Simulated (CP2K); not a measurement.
# C2H4O2Si (SMILES C=C1O[SiH2]O1) at BLYP-D3(BJ)/DZVP-MOLOPT-SR-GTH (core potential)

Aim: the vertical ionisation energy of C2H4O2Si at BLYP-D3(BJ)/DZVP-MOLOPT-SR-GTH (core potential), from 2 runs. 

The results are computed with CP2K 2026.2.

1 further run of the same task is left out (set aside as unsound or not needed).

## 1. The system as given

C2H4O2Si has 9 atoms, charge 0, and is taken as a singlet. SMILES: `C=C1O[SiH2]O1`. The shape is that of a PBE0-D4/def2-TZVP optimisation.

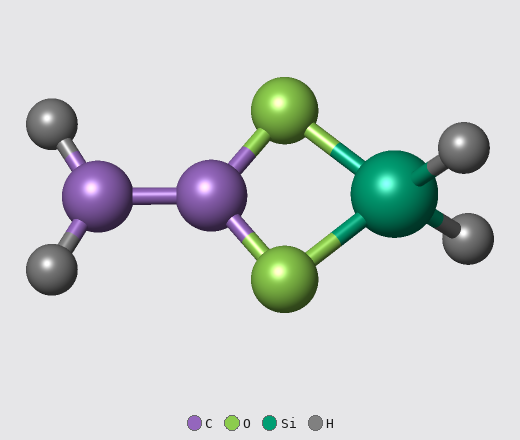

Viewed from a chosen angle; carbon purple, oxygen green, silicon teal, hydrogen grey.

## 2. The energy at BLYP-D3(BJ)/DZVP-MOLOPT-SR-GTH (core potential)

File molecule.xyz:

```xyz
9

C      0.527300     1.358500    -1.129600
C      0.157300     0.383100    -0.322900
O     -0.585200     0.473600     0.838200
Si    -0.440000    -1.190500     0.978300
O      0.421700    -0.967300    -0.442100
H      0.243100     2.374800    -0.904500
H      1.111300     1.132600    -2.008400
H     -1.701100    -1.949600     0.840800
H      0.354100    -1.661500     2.132900
```

File gas.inp:

```
&global
   project_name gas
   run_type ENERGY
   print_level MEDIUM
&end global

&force_eval
   method QUICKSTEP
   &dft
      basis_set_file_name BASIS_MOLOPT
      potential_file_name GTH_POTENTIALS
      ! Quickstep
      &qs
         method GPW
         eps_default 1.0E-10
      &end qs
      &mgrid
         cutoff 400
         rel_cutoff 50
         ngrids 4
      &end mgrid
      ! no periodic images
      &poisson
         periodic NONE
         poisson_solver MULTIPOLE
      &end poisson
      ! SCF settings
      &scf
         scf_guess ATOMIC
         eps_scf 1.0E-06
         max_scf 30
         &ot
            minimizer DIIS
            preconditioner FULL_ALL
         &end ot
         &outer_scf
            eps_scf 1.0E-06
            max_scf 5
         &end outer_scf
      &end scf
      ! exchange and correlation
      &xc
         &xc_functional BLYP
         &end xc_functional
         &vdw_potential
            potential_type PAIR_POTENTIAL
            &pair_potential
               type DFTD3(BJ)
               parameter_file_name dftd3.dat
               reference_functional BLYP
               r_cutoff 15
            &end pair_potential
         &end vdw_potential
      &end xc
      ! extra output
      &print
         &moments
            periodic F
            reference COM
            max_moment 1
         &end moments
         &mo_cubes
            nlumo 3
            nhomo -1
            write_cube F
         &end mo_cubes
         &hirshfeld OFF
         &end hirshfeld
      &end print
   &end dft
   &subsys
      &cell
         abc 9.8 11.3 11.1
         periodic NONE
      &end cell
      &topology
         coord_file_name molecule.xyz
         coord_file_format XYZ
         &center_coordinates
         &end center_coordinates
      &end topology
      &kind C
         basis_set DZVP-MOLOPT-SR-GTH-q4
         potential GTH-BLYP-q4
      &end kind
      &kind O
         basis_set DZVP-MOLOPT-SR-GTH-q6
         potential GTH-BLYP-q6
      &end kind
      &kind Si
         basis_set DZVP-MOLOPT-SR-GTH-q4
         potential GTH-BLYP-q4
      &end kind
      &kind H
         basis_set DZVP-MOLOPT-SR-GTH-q1
         potential GTH-BLYP-q1
      &end kind
   &end subsys
&end force_eval
```

On the command line:

```console
OMP_NUM_THREADS=1 cp2k.psmp gas.inp > gas.out
```

What it wrote:

```text
CP2K| version string:                                       CP2K version 2026.2
[...]
 GLOBAL| Method name                                                        CP2K
[...]
 GLOBAL| Run type                                                         ENERGY
[...]
 DFT| Spin restricted Kohn-Sham (RKS) calculation                            RKS
 DFT| Multiplicity                                                             1
[...]
 DFT| Charge                                                                   0
[...]
 FUNCTIONAL| BECKE88:
 FUNCTIONAL| LYP:
[...]
 QS| Method:                                                                 GPW
[...]
 QS| Density cutoff [a.u.]:                                                200.0
[...]
 QS| Relative density cutoff [a.u.]:                                        25.0
[...]
                             - Atoms:                                          9
[...]
                             - Spherical basis functions:                     85
[...]
 Number of electrons:                                                         28
[...]
     1 OT DIIS     0.15E+00    1.1     0.19353322       -46.6944123437 -4.67E+01
[...]
     3 OT DIIS     0.15E+00    1.2     0.00000075       -49.6343923920 -7.94E-11
  *** SCF run converged in     3 steps ***
[...]
  Overlap energy of the core charge distribution:               0.00000204887244
  Self energy of the core charge distribution:               -126.04120297219045
  Core Hamiltonian energy:                                     36.72319633476511
  Hartree energy:                                              52.80627050721015
  Exchange-correlation energy:                                -13.10921071221242
  Dispersion energy:                                           -0.01344759842666
  Total energy:                                               -49.63439239198185
[...]
                     Mulliken Population Analysis
 #  Atom  Element  Kind  Atomic population                           Net charge
       1     C        1          4.151690                             -0.151690
       2     C        1          3.800716                              0.199284
       3     O        2          6.346992                             -0.346992
       4     Si       3          3.519127                              0.480873
       5     O        2          6.347291                             -0.347291
       6     H        4          0.956521                              0.043479
       7     H        4          0.956457                              0.043543
       8     H        4          0.960553                              0.039447
       9     H        4          0.960652                              0.039348
 # Total charge                             28.000000                 -0.000000
[...]
  Dipole moment [Debye]
    X= -0.5640970E+00 Y= -0.1472533E+01 Z=  0.1219706E+01  Total=      1.9935504
[...]
 HOMO - LUMO gap [eV] :    3.574408
 ENERGY| Total FORCE_EVAL ( QS ) energy [hartree]            -49.634392391981848
[...]
```

Run time: 41 s. Hardware: 1 thread of Arm Neoverse V2, shared host; peak memory 0.91 GiB.

## 3. The doublet cation

File mol.inp:

```
&GLOBAL
  PROJECT mol
  RUN_TYPE ENERGY
  PRINT_LEVEL MEDIUM
&END GLOBAL

&FORCE_EVAL
  METHOD QS
  &DFT
    BASIS_SET_FILE_NAME BASIS_MOLOPT
    POTENTIAL_FILE_NAME GTH_POTENTIALS
    CHARGE 1
    MULTIPLICITY 2
    LSD T
    ! Quickstep
    &QS
      METHOD GPW
      EPS_DEFAULT 1.0E-10
    &END QS
    ! real-space grids
    &MGRID
      CUTOFF 400
      REL_CUTOFF 50
      NGRIDS 4
    &END MGRID
    ! isolated system
    &POISSON
      PERIODIC NONE
      POISSON_SOLVER MULTIPOLE
    &END POISSON
    ! self-consistent field
    &SCF
      SCF_GUESS ATOMIC
      EPS_SCF 1.0E-05
      MAX_SCF 40
      &OT
        MINIMIZER DIIS
        PRECONDITIONER FULL_ALL
      &END OT
      &OUTER_SCF
        EPS_SCF 1.0E-05
        MAX_SCF 2
      &END OUTER_SCF
    &END SCF
    ! functional
    &XC
      &XC_FUNCTIONAL BLYP
      &END XC_FUNCTIONAL
      &VDW_POTENTIAL
        POTENTIAL_TYPE PAIR_POTENTIAL
        &PAIR_POTENTIAL
          TYPE DFTD3(BJ)
          PARAMETER_FILE_NAME dftd3.dat
          REFERENCE_FUNCTIONAL BLYP
          R_CUTOFF 15
        &END PAIR_POTENTIAL
      &END VDW_POTENTIAL
    &END XC
    ! extra output
    &PRINT
      &MOMENTS
        PERIODIC F
        REFERENCE COM
        MAX_MOMENT 1
      &END MOMENTS
      &MO_CUBES
        NLUMO 2
        NHOMO -1
        WRITE_CUBE F
      &END MO_CUBES
      &HIRSHFELD OFF
      &END HIRSHFELD
    &END PRINT
  &END DFT
  ! atoms, cell and kinds
  &SUBSYS
    &CELL
      ABC 9.8 11.3 11.1
      PERIODIC NONE
    &END CELL
    &COORD
      C      0.527300     1.358500    -1.129600
      C      0.157300     0.383100    -0.322900
      O     -0.585200     0.473600     0.838200
      Si    -0.440000    -1.190500     0.978300
      O      0.421700    -0.967300    -0.442100
      H      0.243100     2.374800    -0.904500
      H      1.111300     1.132600    -2.008400
      H     -1.701100    -1.949600     0.840800
      H      0.354100    -1.661500     2.132900
    &END COORD
    &TOPOLOGY
      &CENTER_COORDINATES
      &END CENTER_COORDINATES
    &END TOPOLOGY
    &KIND C
      BASIS_SET DZVP-MOLOPT-SR-GTH-q4
      POTENTIAL GTH-BLYP-q4
    &END KIND
    &KIND O
      BASIS_SET DZVP-MOLOPT-SR-GTH-q6
      POTENTIAL GTH-BLYP-q6
    &END KIND
    &KIND Si
      BASIS_SET DZVP-MOLOPT-SR-GTH-q4
      POTENTIAL GTH-BLYP-q4
    &END KIND
    &KIND H
      BASIS_SET DZVP-MOLOPT-SR-GTH-q1
      POTENTIAL GTH-BLYP-q1
    &END KIND
  &END SUBSYS
&END FORCE_EVAL
```

On the command line:

```console
OMP_NUM_THREADS=1 cp2k.psmp -i mol.inp -o mol.out
```

What it wrote (excerpt; [...] marks lines left out):

```text
CP2K| version string:                                       CP2K version 2026.2
[...]
 GLOBAL| Method name                                                        CP2K
[...]
 GLOBAL| Run type                                                         ENERGY
[...]
 DFT| Spin unrestricted (spin-polarized) Kohn-Sham calculation               UKS
 DFT| Multiplicity                                                             2
[...]
 DFT| Charge                                                                   1
[...]
 FUNCTIONAL| BECKE88:
 FUNCTIONAL| LYP:
[...]
 QS| Method:                                                                 GPW
[...]
 QS| Density cutoff [a.u.]:                                                200.0
[...]
 QS| Relative density cutoff [a.u.]:                                        25.0
[...]
                             - Atoms:                                          9
[...]
                             - Spherical basis functions:                     85
[...]
 Number of electrons:                                                         14
[...]
     1 OT DIIS     0.15E+00    2.1     0.10535789       -46.3313221894 -4.63E+01
[...]
    34 OT DIIS     0.15E+00    2.5     0.00000943       -49.3216701336 -8.03E-08
  *** SCF run converged in    34 steps ***
[...]
  Overlap energy of the core charge distribution:               0.00000204887244
  Self energy of the core charge distribution:               -126.04120297219045
  Core Hamiltonian energy:                                     36.32968771368370
  Hartree energy:                                              53.17511146954487
  Exchange-correlation energy:                                -12.77182079504160
  Dispersion energy:                                           -0.01344759842666
  Total energy:                                               -49.32167013355772
[...]
                     Mulliken Population Analysis
 #  Atom  Element  Kind  Atomic population (alpha,beta) Net charge  Spin moment
       1     C        1         2.253277     1.622339     0.124383     0.630938
       2     C        1         1.882062     1.796337     0.321601     0.085726
       3     O        2         3.170934     3.049321    -0.220255     0.121613
[...]
  Dipole moment [Debye]
    X=  0.3494245E+00 Y=  0.9365635E+00 Z= -0.7776492E+00  Total=      1.2664860
[...]
 HOMO - LUMO gap [eV] :    2.458492
 ENERGY| Total FORCE_EVAL ( QS ) energy [hartree]            -49.321670133557717
[...]
```

Wall time 85 s (1 thread of Arm Neoverse V2, shared host); peak memory 1.2 GiB.

## 4. Outcome

Level: BLYP-D3(BJ)/DZVP-MOLOPT-SR-GTH (core potential).

| quantity | value |
| --- | --- |
| singlet C2H4O2Si: total energy | -49.63439 Eh |
| singlet C2H4O2Si: dipole moment | 1.99 D |
| singlet C2H4O2Si: HOMO energy | -5.20 eV |
| singlet C2H4O2Si: LUMO energy | -1.62 eV |
| singlet C2H4O2Si: HOMO–LUMO gap | 3.57 eV |
| singlet C2H4O2Si: dispersion energy | -35.31 kJ/mol |
| doublet cation: total energy | -49.32167 Eh |
| doublet cation: HOMO energy (highest over α and β) | -13.02 eV |
| doublet cation: LUMO energy (lowest over α and β) | -11.74 eV |
| doublet cation: dispersion energy | -35.31 kJ/mol |
| doublet cation: ⟨S²⟩ | 0.753 |
| vertical ionisation energy (to the doublet cation) | 8.510 eV |

What this shows: Removing an electron at fixed nuclei costs 8.51 eV (821 kJ/mol). The negative HOMO energy of the first species, 5.20 eV, lies 3.31 eV below that difference.
